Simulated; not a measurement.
# CH6GaN: molecular dynamics

Purpose: to follow the molecule's vibrations and see whether its bonds hold. The start is relaxed first. Runs: 100 steps of 1 fs under a Langevin thermostat at 500 K; 100 steps of 0.5 fs under a Langevin thermostat at 200 K; 100 steps of 0.5 fs at constant energy, with velocities drawn for 300 K.

Program: an electronic-structure code. Level of theory: RKS LDA/def2-SVP. These are calculated values, not measurements.

## (1) The structure to begin with

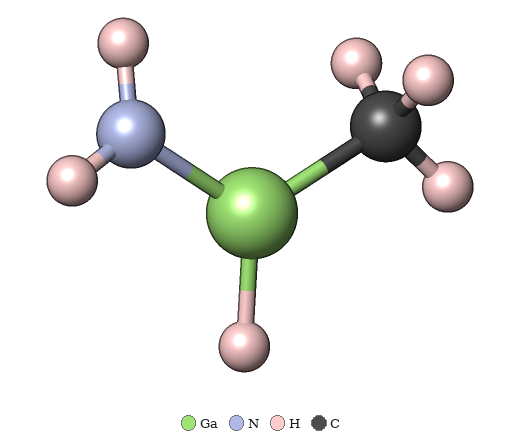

Start, viewed from a free direction; gallium green, nitrogen light blue, hydrogen pink, carbon dark grey.

As a file:

```xyz
9

Ga    0.0000    0.0000    0.0000
N     0.0000    0.0000    1.9300
H    -0.8770   -0.2713    2.4600
H     0.8770    0.2713    2.4600
H     1.3596    0.0000   -0.7850
C    -1.7147    0.0000   -0.9900
H    -2.2748   -0.9305   -0.7608
H    -2.3188    0.8797   -0.6846
H    -1.5130    0.0508   -2.0803
```

## (2) Relaxing the start

input.yaml

```yaml
crystal:
  periodic: [false, false, false]
  atoms:
    - { symbol: Ga, position_ang: [0.0, 0.0, 0.0] }
    - { symbol: "N", position_ang: [0.0, 0.0, 1.93] }
    - { symbol: H, position_ang: [-0.877, -0.2713, 2.46] }
    - { symbol: H, position_ang: [0.877, 0.2713, 2.46] }
    - { symbol: H, position_ang: [1.3596, 0.0, -0.785] }
    - { symbol: C, position_ang: [-1.7147, 0.0, -0.99] }
    - { symbol: H, position_ang: [-2.2748, -0.9305, -0.7608] }
    - { symbol: H, position_ang: [-2.3188, 0.8797, -0.6846] }
    - { symbol: H, position_ang: [-1.513, 0.0508, -2.0803] }
basis:
  gaussian: { orbitals: def2-SVP }
hamiltonian:
  xc: lda
relax:
  f_tol: 0.02
  max_steps: 40
```

Run with:

```bash
> dft run input.yaml --threads 2 --pin off --max-ram 3072MiB --backend cpu --events-out ev --progress --plain --runs-dir out
```

What it wrote, shortened:

```text
Warning: RAYON_NUM_THREADS=2 ignored (pool sized by the plan → 2); use --threads N
[...]
Functional definition: SPW92
[...]
1033 factors; their error is unknown
[...]
mean field -54888.47493670 eV, -2017.1142491791 hartree, gradient 3.3e-5 eV, S^2 0.000000; 0 other end points of the search recorded, 0 dependent functions left out
[...]
reference -54888.47497291 eV, -2017.1142505098 hartree; 25, 25 occupied and 65, 65 virtual orbitals, 1033 factors
relax step   1: F+E_penalty+E_count = -54888.47493670 eV  Δ(F+E_penalty+E_count) = +0.000e0 eV  max|allowed force component| = 1.676e0 eV/Å  Δτ_max = 0.0000 Å  (26 SCF iters, accepted)
[...]
relax step   7: F+E_penalty+E_count = -54888.81551923 eV  Δ(F+E_penalty+E_count) = -2.092e-3 eV  max|allowed force component| = 2.947e-2 eV/Å  Δτ_max = 0.0219 Å  (26 SCF iters, accepted)
[...]
relax step   8: F+E_penalty+E_count = -54888.81557736 eV  Δ(F+E_penalty+E_count) = -5.813e-5 eV  max|allowed force component| = 8.670e-3 eV/Å  Δτ_max = 0.0052 Å  (22 SCF iters, accepted)
1033 factors; their error is unknown
mean field -54888.81557736 eV, -2017.1267674927 hartree, gradient 1.5e-5 eV, S^2 0.000000; 1 other end points of the search recorded, 0 dependent functions left out
[...]
reference -54888.81561316 eV, -2017.1267688080 hartree; 25, 25 occupied and 65, 65 virtual orbitals, 1033 factors
Total energy: -54888.81561316 eV, -2017.1267688080 hartree
Atom 0 at     0.009213     0.025948    -0.012884 Å, force    -0.002400    -0.001930     0.006730 eV/Å
Atom 1 at    -0.025185     0.009311     1.789167 Å, force     0.007041     0.001869    -0.008670 eV/Å
Atom 2 at    -0.877288    -0.018360     2.355275 Å, force     0.000100     0.000162    -0.001082 eV/Å
Atom 3 at     0.817446     0.026947     2.369160 Å, force    -0.003685     0.000175     0.002574 eV/Å
Atom 4 at     1.445261     0.073607    -0.635030 Å, force    -0.001589    -0.001775     0.000009 eV/Å
Atom 5 at    -1.693849    -0.020159    -0.944713 Å, force    -0.002144     0.005397     0.006576 eV/Å
Atom 6 at    -2.224582    -0.971758    -0.727373 Å, force     0.002299    -0.001228    -0.003054 eV/Å
Atom 7 at    -2.346575     0.810718    -0.601857 Å, force    -0.000030    -0.003144    -0.001090 eV/Å
Atom 8 at    -1.566141     0.063746    -2.042446 Å, force     0.000407     0.000474    -0.001994 eV/Å
Dipole moment:    -0.151254    -0.007890     0.230525 e Å
```

It took 9.9 s on 2 threads of Arm Neoverse V1, shared host; peak memory 0.12 GiB.

Relaxation path:

```csv
step,energy from step 1 (eV),largest force component (eV/Å)
1,0.0000,1.6759
2,-0.2647,1.1127
3,-0.3138,0.9986
4,-0.3287,0.7169
5,-0.3380,0.0897
6,-0.3385,0.1175
7,-0.3406,0.0295
8,-0.3406,0.0087
```

Step 1 is the start.

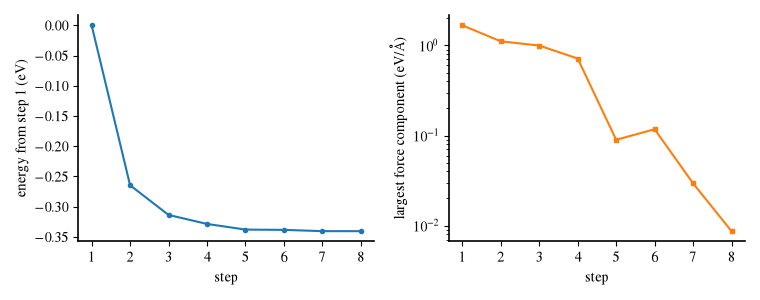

Energy and largest force along the relaxation.

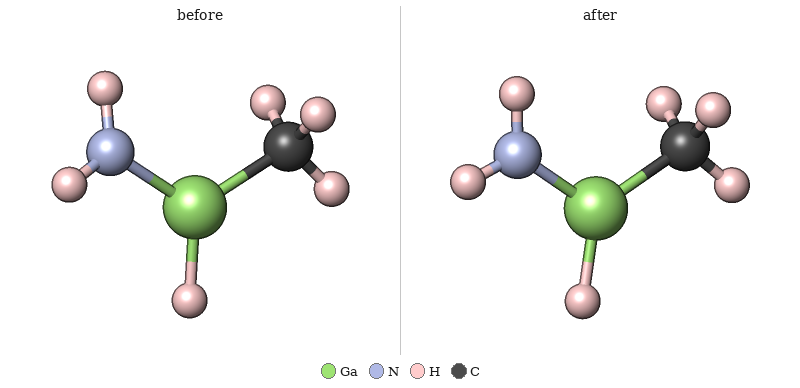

The structure before (left) and after (right), drawn at the same scale.

After: Bond lengths: Ga1–N2 1.802 Å, N2–H3 1.023 Å, N2–H4 1.023 Å, Ga1–H5 1.566 Å, Ga1–C6 1.942 Å, C6–H7 1.111 Å, C6–H8 1.111 Å, C6–H9 1.108 Å. Angles: Ga1–N2–H3 124.7°, Ga1–N2–H4 123.4°, H3–N2–H4 111.9°, N2–Ga1–H5 114.5°, N2–Ga1–C6 117.6°, H5–Ga1–C6 127.9°, Ga1–C6–H7 110.2°, Ga1–C6–H8 110.5°, Ga1–C6–H9 111.9°, H7–C6–H8 107.4°, H7–C6–H9 108.3°, H8–C6–H9 108.5°.

## (3) Run 1

100 steps of 1 fs under a Langevin thermostat at 500 K, from the relaxed start.

input.yaml

```yaml
crystal:
  periodic: [false, false, false]
  atoms:
    - { symbol: Ga, position_ang: [0.009213, 0.025948, -0.012884] }
    - { symbol: "N", position_ang: [-0.025185, 0.009311, 1.789167] }
    - { symbol: H, position_ang: [-0.877288, -0.01836, 2.355275] }
    - { symbol: H, position_ang: [0.817446, 0.026947, 2.36916] }
    - { symbol: H, position_ang: [1.445261, 0.073607, -0.63503] }
    - { symbol: C, position_ang: [-1.693849, -0.020159, -0.944713] }
    - { symbol: H, position_ang: [-2.224582, -0.971758, -0.727373] }
    - { symbol: H, position_ang: [-2.346575, 0.810718, -0.601857] }
    - { symbol: H, position_ang: [-1.566141, 0.063746, -2.042446] }
basis:
  gaussian: { orbitals: def2-SVP }
hamiltonian:
  xc: lda
md:
  timestep: 1.0
  n_steps: 100
  ensemble: nvt_langevin
  temperature: 500.0
  initial_velocities: maxwell_boltzmann
  seed: 496468
  friction: 0.02
```

Run with:

```bash
> dft run input.yaml --threads 2 --pin off --max-ram 3072MiB --backend cpu --events-out ev --progress --plain --runs-dir out
```

What it wrote, shortened:

```text
Warning: RAYON_NUM_THREADS=2 ignored (pool sized by the plan → 2); use --threads N
[...]
[... 1 set-up line as earlier in the session ...]
[...]
1033 factors; their error is unknown
[...]
mean field -54888.81557309 eV, -2017.1267673355 hartree, gradient 2.4e-5 eV, S^2 0.000000; 0 other end points of the search recorded, 0 dependent functions left out
[...]
reference -54888.81560893 eV, -2017.1267686526 hartree; 25, 25 occupied and 65, 65 virtual orbitals, 1033 factors
md step     0: t =     0.00 fs  T =   444.4 K  F+E_penalty+E_count = -54888.81557309 eV  E_kin = 0.517040 eV  (26 SCF iters)
[...]
md step    12: t =    12.00 fs  T =   324.2 K  F+E_penalty+E_count = -54888.51385411 eV  E_kin = 0.377153 eV  (27 SCF iters)
[...]
md step    24: t =    24.00 fs  T =   373.0 K  F+E_penalty+E_count = -54888.52825126 eV  E_kin = 0.433941 eV  (28 SCF iters)
[...]
md step    36: t =    36.00 fs  T =   338.4 K  F+E_penalty+E_count = -54888.50979305 eV  E_kin = 0.393656 eV  (29 SCF iters)
[...]
md step    47: t =    47.00 fs  T =   542.4 K  F+E_penalty+E_count = -54888.64085954 eV  E_kin = 0.630959 eV  (28 SCF iters)
md step    48: t =    48.00 fs  T =   538.2 K  F+E_penalty+E_count = -54888.62603149 eV  E_kin = 0.626069 eV  (28 SCF iters)
```

## (4) The output, continued: dynamics from the start

Output, continued, shortened:

```text
md step    49: t =    49.00 fs  T =   387.2 K  F+E_penalty+E_count = -54888.51216816 eV  E_kin = 0.450444 eV  (28 SCF iters)
[...]
md step    62: t =    62.00 fs  T =   259.8 K  F+E_penalty+E_count = -54888.44831967 eV  E_kin = 0.302211 eV  (27 SCF iters)
[...]
md step    75: t =    75.00 fs  T =   367.9 K  F+E_penalty+E_count = -54888.66216389 eV  E_kin = 0.428009 eV  (28 SCF iters)
[...]
md step    88: t =    88.00 fs  T =   268.0 K  F+E_penalty+E_count = -54888.44561783 eV  E_kin = 0.311827 eV  (29 SCF iters)
[...]
md step    99: t =    99.00 fs  T =   332.7 K  F+E_penalty+E_count = -54888.55963459 eV  E_kin = 0.387027 eV  (27 SCF iters)
[...]
md step   100: t =   100.00 fs  T =   390.5 K  F+E_penalty+E_count = -54888.55736735 eV  E_kin = 0.454263 eV  (27 SCF iters)
Total energy: -54888.55740322 eV, -2017.1172797679 hartree
Atom 0 at     0.072053    -0.091926    -0.035851 Å, force     0.827041     0.023164    -0.436123 eV/Å
Atom 1 at    -0.206694     0.240493     1.693620 Å, force    -1.544152     0.527669     0.920203 eV/Å
Atom 2 at    -1.195900     0.386038     2.029580 Å, force     1.082010    -0.052325    -0.273021 eV/Å
Atom 3 at     0.446794     0.758962     2.290239 Å, force     0.083451    -0.270336     0.031186 eV/Å
Atom 4 at     1.629886    -0.353380    -0.275702 Å, force    -0.377707     0.123683    -0.183932 eV/Å
Atom 5 at    -1.422816    -0.319774    -1.231841 Å, force     2.351988    -0.430789    -1.932662 eV/Å
Atom 6 at    -1.381082    -1.410811    -1.438905 Å, force    -0.535703    -0.072552     0.028954 eV/Å
Atom 7 at    -2.341768     0.040488    -0.884877 Å, force    -2.151337     0.408800     1.062287 eV/Å
Atom 8 at    -1.295662     0.156968    -2.258058 Å, force     0.264410    -0.257315     0.783108 eV/Å
Dipole moment:    -0.241821     0.168026     0.102685 e Å
```

Run time: 92 s. Hardware: 2 threads of Arm Neoverse V1, shared host; peak memory 0.12 GiB.

## (5) Frames and traces

One step in 6; energies are changes from step 0:

```csv
time (fs),T (K),potential energy change (meV/atom)
0.0,444,0.0
6.0,406,17.8
12.0,324,33.5
18.0,397,29.0
24.0,373,31.9
30.0,322,35.1
36.0,338,34.0
42.0,522,17.6
48.0,538,21.1
54.0,227,38.1
60.0,319,38.2
66.0,242,35.1
72.0,256,32.0
78.0,359,26.5
84.0,245,38.4
90.0,286,37.1
96.0,350,30.7
100.0,390,28.7
```

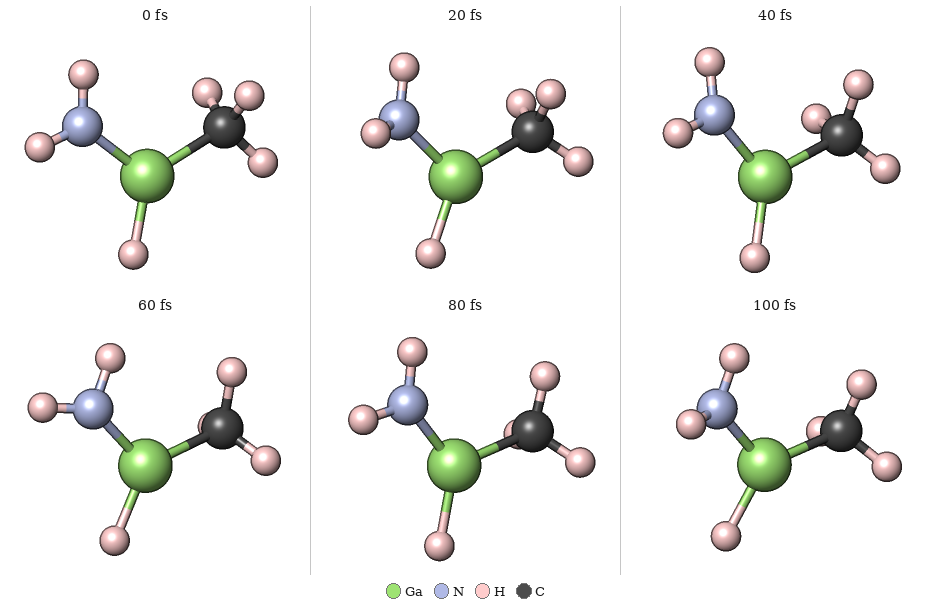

The system at six times, viewed from a free direction. Sticks join atoms within a bonding distance in each frame.

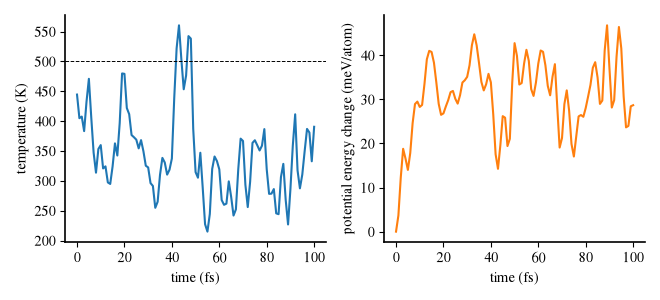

Time series of the run, each on its own scale. The dashed line is the set temperature.

## (6) Snapshots as a file

Extended XYZ, with forces in eV/Å:

```xyz
9
time_fs=12.0 T=324 dE=0.3017
Ga    0.023    0.008   -0.026   -0.172    0.191    0.238
N    -0.101    0.063    1.776   -1.843   -0.344    0.071
H    -1.069   -0.104    2.129    0.700    0.253    0.176
H     0.507    0.425    2.509    0.275   -0.086   -0.038
H     1.522    0.171   -0.194    0.730    0.064   -0.744
C    -1.670   -0.071   -1.010    0.622   -1.147   -0.716
H    -2.178   -1.066   -0.846    0.217    0.518   -0.030
H    -2.269    0.708   -0.555   -0.675    0.624    0.315
H    -1.621    0.102   -2.127    0.145   -0.074    0.729
9
time_fs=25.0 T=369 dE=0.2713
Ga    0.035   -0.018   -0.040    0.599    0.249   -0.697
N    -0.261    0.076    1.720    1.393    0.913    0.553
H    -1.110   -0.031    2.259   -0.559   -0.011    0.150
H     0.417    0.714    2.196   -0.468   -0.777    0.030
H     1.604    0.262   -0.460   -0.956   -0.193    0.220
C    -1.605   -0.144   -1.063    0.700   -1.170   -1.144
H    -2.052   -1.170   -1.093    0.181    0.207    0.047
H    -2.297    0.492   -0.550   -0.957    0.845    0.669
H    -1.517    0.204   -2.118    0.065   -0.064    0.172
9
time_fs=38.0 T=310 dE=0.3009
Ga    0.047   -0.051   -0.058   -0.406    0.693   -0.116
N    -0.333    0.106    1.712    1.475    0.373    0.129
H    -1.140   -0.117    2.297   -0.149   -0.019   -0.201
H     0.469    0.443    2.282   -0.586   -0.363   -0.053
H     1.513    0.296   -0.627   -0.445   -0.239    0.429
C    -1.576   -0.233   -1.131   -0.770   -1.313    1.467
H    -1.792   -1.378   -1.045    0.102    1.447   -0.677
H    -2.455    0.271   -0.585    0.989   -0.369   -0.664
H    -1.435    0.146   -2.153   -0.210   -0.208   -0.314
9
time_fs=50.0 T=315 dE=0.3849
Ga    0.039   -0.054   -0.071    0.610    0.296    0.798
N    -0.239    0.117    1.735   -3.454   -0.436   -2.217
H    -1.264   -0.143    1.917    1.585    0.540    0.145
H     0.305   -0.038    2.539    1.321   -0.265    1.462
H     1.544    0.073   -0.428    0.162   -0.038   -0.244
C    -1.515   -0.270   -1.167   -1.652   -1.318    0.106
H    -1.606   -1.383   -1.508   -0.092    1.150    0.952
H    -2.490    0.102   -0.667    1.060   -0.768   -0.375
H    -1.547    0.174   -2.159    0.459    0.838   -0.626
9
time_fs=62.0 T=260 dE=0.3673
Ga    0.043   -0.034   -0.055    0.334   -0.809   -1.153
N    -0.230    0.126    1.673   -0.815   -0.381    2.203
H    -1.238    0.040    1.906    0.415    0.117    0.201
H     0.337   -0.128    2.522   -0.356    0.471   -1.085
H     1.567   -0.134   -0.394    0.041    0.106   -0.261
C    -1.524   -0.295   -1.242   -0.970    0.896    2.324
H    -1.579   -1.345   -1.591    0.098    0.227   -0.374
H    -2.510   -0.038   -0.635    1.584   -0.443   -1.050
H    -1.349    0.507   -1.972   -0.332   -0.185   -0.805
9
time_fs=75.0 T=368 dE=0.1534
Ga    0.046   -0.050   -0.053   -0.193   -0.048   -0.983
N    -0.323    0.168    1.669    0.368    0.011   -0.803
H    -1.233    0.211    2.087   -0.744   -0.002    0.425
H     0.449    0.089    2.294    0.715    0.055    1.175
H     1.524   -0.117   -0.619   -0.204    0.013    0.323
C    -1.478   -0.257   -1.230   -0.388   -0.377   -0.980
H    -1.413   -1.283   -1.703   -0.191    0.221    0.580
H    -2.512   -0.087   -0.823    0.519   -0.210    0.008
H    -1.405    0.345   -2.167    0.117    0.336    0.256
9
time_fs=88.0 T=268 dE=0.3700
Ga    0.060   -0.080   -0.053   -1.039    0.638    0.379
N    -0.287    0.230    1.708    0.910    0.366    0.591
H    -1.215    0.170    2.169    0.535    0.171   -0.380
H     0.461    0.594    2.360   -0.982   -0.662   -0.665
H     1.426   -0.233   -0.703    0.803    0.008    0.080
C    -1.462   -0.250   -1.247    2.754   -1.064   -0.964
H    -1.337   -1.359   -1.380   -0.237    0.175   -0.574
H    -2.378   -0.142   -0.773   -2.574    0.670    1.058
H    -1.337    0.281   -2.227   -0.169   -0.301    0.475
9
time_fs=100.0 T=390 dE=0.2582
Ga    0.072   -0.092   -0.036    0.827    0.023   -0.436
N    -0.207    0.240    1.694   -1.544    0.528    0.920
H    -1.196    0.386    2.030    1.082   -0.052   -0.273
H     0.447    0.759    2.290    0.084   -0.270    0.031
H     1.630   -0.353   -0.276   -0.378    0.124   -0.184
C    -1.423   -0.320   -1.232    2.352   -0.431   -1.933
H    -1.381   -1.411   -1.439   -0.536   -0.073    0.029
H    -2.342    0.041   -0.885   -2.151    0.409    1.062
H    -1.296    0.157   -2.258    0.264   -0.257    0.783
```

Reading of run 1. Against a set 500 K the second half averages 310 K with a spread of 49 K; 33 meV/atom has gone into potential energy, and a thermostat that acts over some 50 fs has not made it up in 100 fs. The bonds all hold.

## (7) Run 2

100 steps of 0.5 fs under a Langevin thermostat at 200 K, from the relaxed start.

input.yaml, as its differences from that of step 3:

```diff
@@ -17,8 +17,8 @@
 md:
-  timestep: 1.0
+  timestep: 0.5
   n_steps: 100
   ensemble: nvt_langevin
-  temperature: 500.0
+  temperature: 200.0
   initial_velocities: maxwell_boltzmann
-  seed: 496468
-  friction: 0.02
+  seed: 675676
+  friction: 0.01
```

Run with:

```bash
> dft run input.yaml --threads 2 --pin off --max-ram 3072MiB --backend cpu --events-out ev --progress --plain --runs-dir out
```

What it wrote, shortened:

```text
Warning: RAYON_NUM_THREADS=2 ignored (pool sized by the plan → 2); use --threads N
[...]
[... 1 set-up line as earlier in the session ...]
[...]
1033 factors; their error is unknown
[...]
mean field -54888.81557309 eV, -2017.1267673355 hartree, gradient 2.4e-5 eV, S^2 0.000000; 0 other end points of the search recorded, 0 dependent functions left out
[...]
reference -54888.81560893 eV, -2017.1267686526 hartree; 25, 25 occupied and 65, 65 virtual orbitals, 1033 factors
md step     0: t =     0.00 fs  T =   177.8 K  F+E_penalty+E_count = -54888.81557309 eV  E_kin = 0.206816 eV  (26 SCF iters)
[...]
md step    12: t =     6.00 fs  T =    93.6 K  F+E_penalty+E_count = -54888.73738837 eV  E_kin = 0.108846 eV  (30 SCF iters)
[...]
md step    24: t =    12.00 fs  T =    69.8 K  F+E_penalty+E_count = -54888.69827674 eV  E_kin = 0.081215 eV  (29 SCF iters)
[...]
md step    36: t =    18.00 fs  T =    67.5 K  F+E_penalty+E_count = -54888.70081142 eV  E_kin = 0.078562 eV  (29 SCF iters)
[...]
md step    47: t =    23.50 fs  T =   119.0 K  F+E_penalty+E_count = -54888.75072710 eV  E_kin = 0.138441 eV  (28 SCF iters)
md step    48: t =    24.00 fs  T =   120.7 K  F+E_penalty+E_count = -54888.75535195 eV  E_kin = 0.140399 eV  (28 SCF iters)
```

## (8) The log goes on: dynamics from the start

The log, continued, shortened:

```text
md step    49: t =    24.50 fs  T =   121.9 K  F+E_penalty+E_count = -54888.75915411 eV  E_kin = 0.141861 eV  (28 SCF iters)
[...]
md step    62: t =    31.00 fs  T =   121.2 K  F+E_penalty+E_count = -54888.73584338 eV  E_kin = 0.140957 eV  (29 SCF iters)
[...]
md step    75: t =    37.50 fs  T =   148.6 K  F+E_penalty+E_count = -54888.72787387 eV  E_kin = 0.172922 eV  (27 SCF iters)
[...]
md step    88: t =    44.00 fs  T =    97.1 K  F+E_penalty+E_count = -54888.68770555 eV  E_kin = 0.112998 eV  (28 SCF iters)
[...]
md step    99: t =    49.50 fs  T =   105.6 K  F+E_penalty+E_count = -54888.68061150 eV  E_kin = 0.122819 eV  (29 SCF iters)
[...]
md step   100: t =    50.00 fs  T =   109.0 K  F+E_penalty+E_count = -54888.68260279 eV  E_kin = 0.126804 eV  (28 SCF iters)
Total energy: -54888.68263872 eV, -2017.1218820876 hartree
Atom 0 at     0.015072     0.011015    -0.055658 Å, force    -1.028967    -0.040197     0.612543 eV/Å
Atom 1 at     0.106878    -0.031285     1.775724 Å, force    -0.288438    -0.036821    -0.561692 eV/Å
Atom 2 at    -0.601315    -0.115365     2.519313 Å, force     0.120773    -0.042865    -0.376038 eV/Å
Atom 3 at     1.050439    -0.019454     2.155952 Å, force     0.248426     0.046971     0.276332 eV/Å
Atom 4 at     1.415433     0.299198    -0.618914 Å, force     0.363455    -0.039409    -0.277511 eV/Å
Atom 5 at    -1.773539    -0.034498    -0.918277 Å, force    -0.259362     0.255742     0.556648 eV/Å
Atom 6 at    -2.252026    -1.058253    -1.022753 Å, force     0.478573     0.654075     0.007363 eV/Å
Atom 7 at    -2.435420     0.564340    -0.203267 Å, force     0.422917    -0.459899    -0.655362 eV/Å
Atom 8 at    -1.753990     0.495228    -1.910900 Å, force    -0.057378    -0.337597     0.417717 eV/Å
Dipole moment:    -0.094196    -0.046067     0.201423 e Å
```

Run time: 87 s. Hardware: 2 threads of Arm Neoverse V1, shared host; peak memory 0.12 GiB.

## (9) Frames and traces

The trajectory, every 8 steps (energies from step 0):

```csv
time (fs),T (K),potential energy change (meV/atom)
0.0,178,0.0
4.0,110,6.0
8.0,78,12.1
12.0,70,13.0
16.0,54,14.1
20.0,103,10.1
24.0,121,6.7
28.0,122,6.8
32.0,126,9.7
36.0,159,9.0
40.0,122,11.2
44.0,97,14.2
48.0,111,14.3
50.0,109,14.8
```

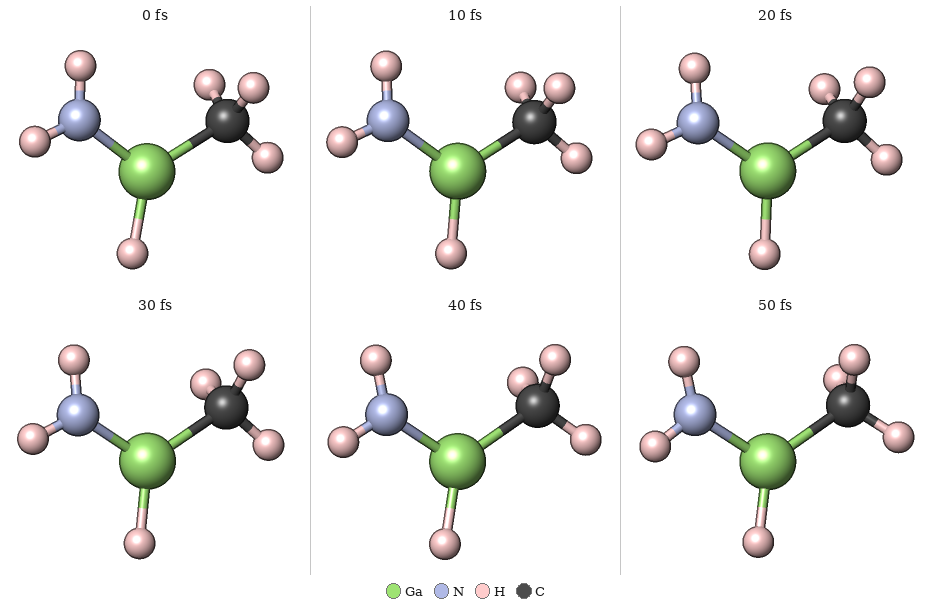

The system at six times, viewed from a free direction. Sticks join atoms within a bonding distance in each frame.

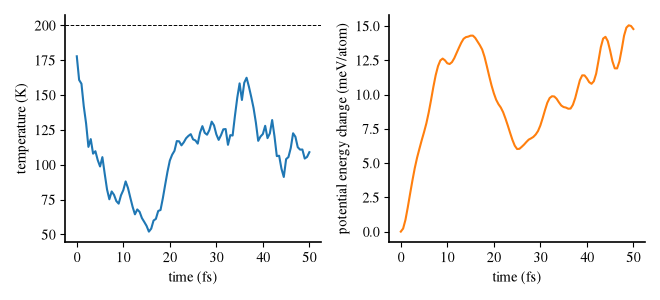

Time series of the run, each on its own scale. The dashed line is the set temperature.

(Part 1 of 2 ends here.)
